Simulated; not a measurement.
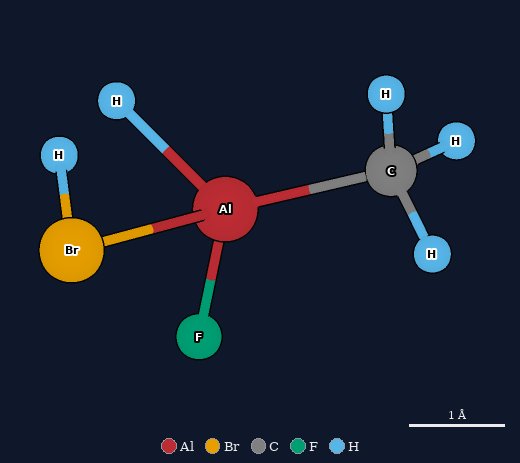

CH$_{5}$AlBrF, before the relaxation. A ball-and-stick model, seen from a free direction.

Method: RKS BHLYP-D4/cc-pVDZ.

The input:
```yaml
crystal:
  periodic: [false, false, false]
  atoms:
    - {symbol: Al, position_ang: [-0.647378, -0.029756, -0.352100]}
    - {symbol: Br, position_ang: [0.380909, 2.511629, -0.586011]}
    - {symbol: C, position_ang: [0.478779, -0.920189, 0.944107]}
    - {symbol: F, position_ang: [-2.250898, 0.257441, -0.072489]}
    - {symbol: H, position_ang: [0.187467, 1.453261, -1.630222]}
    - {symbol: H, position_ang: [-0.257908, 0.041505, -1.929963]}
    - {symbol: H, position_ang: [1.535133, -0.844834, 0.674730]}
    - {symbol: H, position_ang: [0.347703, -0.486436, 1.938884]}
    - {symbol: H, position_ang: [0.226293, -1.982722, 1.012964]}
basis:
  gaussian: {orbitals: cc-pVDZ}
hamiltonian: {xc: {name: BHLYP}, dispersion: d4}
relax: {f_tol: 0.01, max_steps: 60, escape_saddle: false}
```

Launched with:
```bash
dft run in.yaml --threads 4 --pin off --events-out ev --progress --plain --max-ram 9574MiB
```

Predict the outcome.

Answer. The largest move after the best rigid fit is that of H5, 1.72 Å. By element the largest moves are H 1.72 Å, F 0.62 Å, Al 0.49 Å, Br 0.40 Å, C 0.06 Å. Some distances before and after: Al1–Br2 2.751 → 2.947 Å, Br2–H5 1.499 → 1.429 Å, Al1–H6 1.627 → 1.572 Å, Al1–F4 1.653 → 1.707 Å. Bond angles that change, for instance: Br2–Al1–F4 102.5° → 79.0°, Br2–Al1–H6 77.7° → 100.1°, Al1–Br2–H5 50.1° → 71.4°. Among other motions, groups turn about Al1–Br2 by about 115°. Over 32 accepted moves (36 points after the start) the energy falls by 7.89 kcal/mol. The largest force component goes from 0.93 to 0.0098 eV/Å. The line search rejected the trial steps at points 11, 16, 23, 33 of the run, counted from 0.

The structure at the end:

```xyz
9

Al   -0.4275   -0.3406   -0.6593
Br    0.6562    2.3934   -0.8495
C     0.5053   -0.9710    0.9255
F    -1.8370    0.5873   -0.4044
H    -0.7507    2.4771   -0.6163
H    -0.2245   -0.8217   -2.1420
H     1.5822   -1.0670    0.7472
H     0.3575   -0.2961    1.7749
H     0.1388   -1.9614    1.2238
```

After the run, drawn alike:

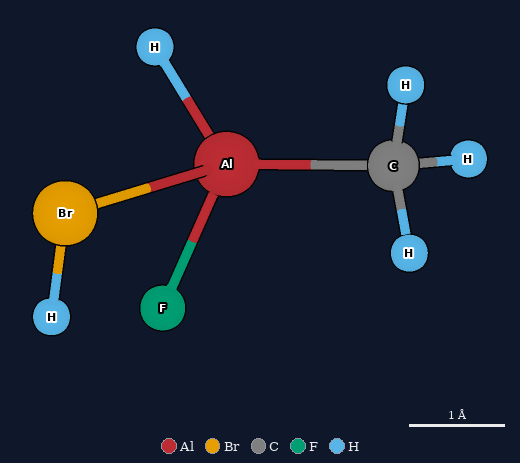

A run of the BHLYP-D4/cc-pVDZ relaxation behind this (9 atoms in its input) took 43 s (wall time) on 4 threads of AMD EPYC 9R45. The host was shared with other jobs. The program was a development build.
